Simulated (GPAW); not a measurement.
# Run report: CH₂AlN, convergence calculation

The run: convergence calculation of CH₂AlN (AlH2(CN)). Method and program: BLYP/real-space grid, RKS, scalar-relativistic datasets (GPAW 26.7.0).

The run did not end well. The geometry comes from this level: GFN2-xTB.

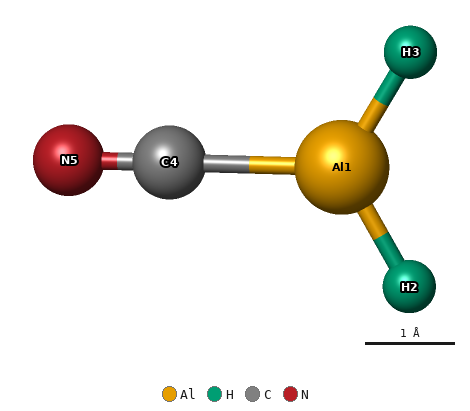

Figure 1. The structure as given in the input (ball-and-stick view, seen at a tilt; atoms are numbered from 1 in the order of the input). Sticks mark near contacts.

## Input file (calc.py)
```python
import numpy as np
from ase.io import read
from ase.units import Debye
from gpaw import GPAW, setup_paths
from gpaw.atom.configurations import parameters
from gpaw.atom.generator import Generator

# Set up the molecule
atoms = read('run.xyz')
atoms.center(vacuum=4.5)

# Generate the setups first
for symbol in ['Al', 'C', 'H', 'N']:
    Generator(symbol, xcname='BLYP', scalarrel=True, nofiles=True, txt=None).run(**parameters[symbol])
setup_paths.insert(0, '.')

energies, dipoles, levels = [], [], []
for h in [0.28, 0.24, 0.2, 0.17, 0.15]:
    gpaw_calc = GPAW(mode='fd',
                     h=h,
                     xc='BLYP',
                     eigensolver='davidson',
                     maxiter=150,
                     txt=None)
    atoms.calc = gpaw_calc
    energies.append(atoms.get_potential_energy())
    dipoles.append(np.linalg.norm(atoms.get_dipole_moment()) / Debye)
    levels.append(gpaw_calc.get_homo_lumo())
    print(f'h = {h}: E = {energies[-1]:.4f} eV, dipole = {dipoles[-1]:.3f} D, HOMO = {levels[-1][0]:.3f} eV, {gpaw_calc.get_number_of_iterations()} iterations')
    settled = len(levels) > 1 and abs(levels[-1][0] - levels[-2][0]) < 0.02
    if settled:
        print(f'HOMO settled to 0.02 eV at h = {h}')
        break
else:
    print('Not settled within the values tried')
```

## File run.xyz
```
5

Al     0.353320     0.616070     0.007940
H      1.897570     0.618400     0.058740
H     -0.410240     1.959830    -0.023840
C     -0.634730    -1.095760    -0.014750
N     -1.205910    -2.098530    -0.028080
```

Command:
```bash
OMP_NUM_THREADS=1 python calc.py
```

## Output
```
gpaw.KohnShamConvergenceError
```

## What the run reported

| quantity | value |
| --- | --- |
| outcome | not converged |
| hardware | 1 thread of AMD EPYC (Zen 3), 189 GiB of memory available, shared host |
| wall time | 3.2 min |
| peak memory | 0.24 GiB |

The run did not converge. Its last values are not results. Further notes kept with the run: datasets made with stock radii, not tested.
